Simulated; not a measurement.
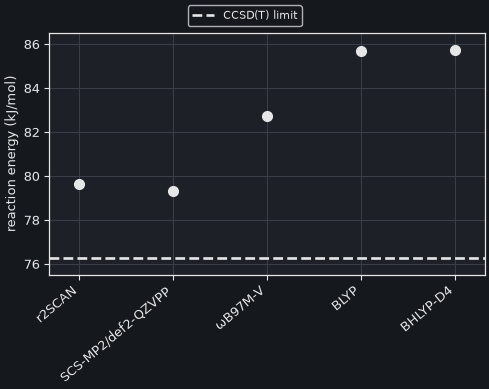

Electronic reaction energy of YH₃O₃ ([OH][Y]([OH])[OH]) + C₂H₇N (CNC) → C₂H₈NO₂Y (C[N](C)[Y]([OH])[OH]) + H₂O (O) (SMILES in brackets) at several levels (functionals in def2-TZVPP unless a basis is named), isolated molecules at PBE0-D4 triple-zeta geometries, minima by their frequencies, no zero-point or thermal terms. The line is frozen-core CCSD(T) at the basis limit (MP2 extrapolated from triple and quadruple zeta, plus CCSD(T) less MP2 in a smaller set). No dispersion term is added to r2SCAN and BLYP. The distance of SCS-MP2/def2-QZVPP to the limit includes basis error. Core potentials past Kr.

> Which level comes closest to the line (CCSD(T) limit), and which misses most?

Closest SCS-MP2/def2-QZVPP (79.3 kJ/mol), against 76.3 kJ/mol; farthest BHLYP-D4 (85.8 kJ/mol).

> Give the values.

| level | kJ/mol | less CCSD(T) limit |
| --- | --- | --- |
| r2SCAN | 79.6 | 3.4 |
| SCS-MP2/def2-QZVPP | 79.3 | 3.1 |
| ωB97M-V | 82.7 | 6.5 |
| BLYP | 85.7 | 9.4 |
| BHLYP-D4 | 85.8 | 9.5 |
| CCSD(T) limit | 76.3 | 0.0 |

Known limits of this run: outer-core shells are correlated without core-valence functions, which makes the correlated values less sure; one conformer of each flexible molecule.
